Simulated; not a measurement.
# GdTa3O: from a guess to a relaxed structure

The task: take a trial cell of GdTa3O to zero force and stress.

Method: DFT PBE, scalar-relativistic, plane waves, PAW.

## 1. Starting point

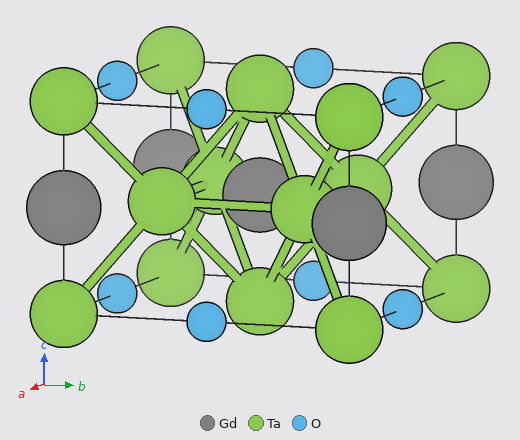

Start, viewed slightly off an axis; gadolinium grey, tantalum green, oxygen blue. Atoms on the faces are drawn again on the opposite ones. The cell drawn here is the conventional one.

Coordinates:

```cif
data_structure
_symmetry_space_group_name_H-M 'Cmmm'
_symmetry_Int_Tables_number 65
_cell_length_a 5.8239
_cell_length_b 5.8942
_cell_length_c 4.1488
_cell_angle_alpha 90.000
_cell_angle_beta 90.000
_cell_angle_gamma 90.000
_cell_volume 142.42
loop_
_atom_site_label
_atom_site_type_symbol
_atom_site_symmetry_multiplicity
_atom_site_Wyckoff_symbol
_atom_site_fract_x
_atom_site_fract_y
_atom_site_fract_z
_atom_site_occupancy
Gd1 Gd 2 d 0.00000 0.00000 0.50000 1
Ta1 Ta 2 a 0.00000 0.00000 0.00000 1
Ta2 Ta 4 f 0.25000 0.25000 0.50000 1
O1 O 2 b 0.50000 0.00000 0.00000 1
```

The cell is invented: species swapped into a database cell of CaTiO3 (Cmmm, No. 65), with O on the Ca sites, Gd on the Ti sites and Ta on the O sites. Its size is a rough estimate.

## 2. The guess as it stands, on a coarse mesh

File input.yaml:

```yaml
crystal:
  lattice:
    - [2.91196829, -2.94711849, 0.0]
    - [2.91196829, 2.94711849, 0.0]
    - [0.0, 0.0, 4.14881328]
  atoms:
    - { symbol: Gd, position: [0.0, 0.0, 0.5], spin: 7.0 }
    - { symbol: Ta, position: [0.0, 0.0, 0.0] }
    - { symbol: Ta, position: [0.0, 0.5, 0.5] }
    - { symbol: Ta, position: [0.5, 0.0, 0.5] }
    - { symbol: O, position: [0.5, 0.5, 0.0] }
basis:
  ecutwfc: 420
kpoints:
  mp_grid: { grid: [4, 4, 4] }
hamiltonian:
  xc: pbe
scf:
  occupations: { method: gaussian, width: 0.1 }
  lower_state_search: "off"
output:
  forces: true
  stress: true
  eigenvalues: true
  populations: true
magnetization:
  spin_polarized: true
```

On the command line:

```bash
dft run input.yaml --threads 1 --pin off --max-ram 2560MiB --backend cpu --events-out ev --progress --plain --runs-dir out
```

The log of the run, shortened:

```text
Warning: RAYON_NUM_THREADS=1 ignored (pool sized by the plan → 1); use --threads N
Gd: projections on atomic orbitals take those of the free atom [Kr 4d10] 4f7 5s2 5p6 5d1 6s2, of charge +0.00 (hamiltonian.pseudopotentials.projection_atoms); the dataset's partial waves leave at most 2.5e-4 of an orbital's norm unspanned inside its sphere
[...]
Pseudopotentials: kind: paw
Pseudopotential: Gd, paw, valence charge 18, recommended cutoff 420 eV (normal), Gd.paw
Pseudopotential: Ta, paw, valence charge 13, recommended cutoff 420 eV (normal), Ta.paw
Pseudopotential: O, paw, valence charge 6, recommended cutoff 420 eV (normal), O.paw
Functional definition: PBE
[...]
Crystal: 5 atoms, lattice volume = 71.210 Å³
[...]
  atom   1  Gd    -0.00000000     0.00000000     0.00000000
  atom   2  Ta    -0.00000000     0.00000000     0.00000000
  atom   3  Ta     0.00000000     0.00000000     0.00000000
  atom   4  Ta     0.00000000     0.00000000     0.00000000
  atom   5  O      0.00000000     0.00000000     0.00000000
[...]
--- Stress (GPa, compression-positive) ---
       96.176276       0.000000       0.000000
        0.000000      97.093325       0.000000
        0.000000       0.000000      95.571134
  P = ⅓ Tr σ = 96.2802 GPa (962.802 kbar)
--- Band table (eV; the first three rows and the last of 42) ---
[...]
--- Löwdin populations: 5 sites ---
  site symbol       q [e]    m [muB]
     0     Gd     19.7645     4.1224
     1     Ta     12.0988    -0.2742
     2     Ta     12.0993    -0.2738
     3     Ta     12.0993    -0.2738
     4      O      6.6613    -0.1448
  spilling = 0.004395 (of n_electrons = 63.000000)
```

Run time: 19 s. Hardware: 1 thread of Intel Xeon Platinum 8259CL at 2.50GHz (Skylake/Cascade Lake), shared host; peak memory 0.49 GiB.

By site:

| atom | moment in the atom's sphere (μB) | Löwdin electrons |
| --- | --- | --- |
| Gd1 | 3.92 | 19.76 |
| Ta2 | -0.13 | 12.10 |
| Ta3 | -0.13 | 12.10 |
| Ta4 | -0.13 | 12.10 |
| O5 | -0.14 | 6.66 |

The Löwdin counts miss 0.28 of the 63 electrons, which the atomic orbitals do not span, so they are no charges.

From the probe: pressure 96.3 GPa, largest force 0.00 eV/Å, gap on this mesh none (metal). A guess like this is first relaxed loosely on the coarse mesh.

(Continued in part 2 of 4.)
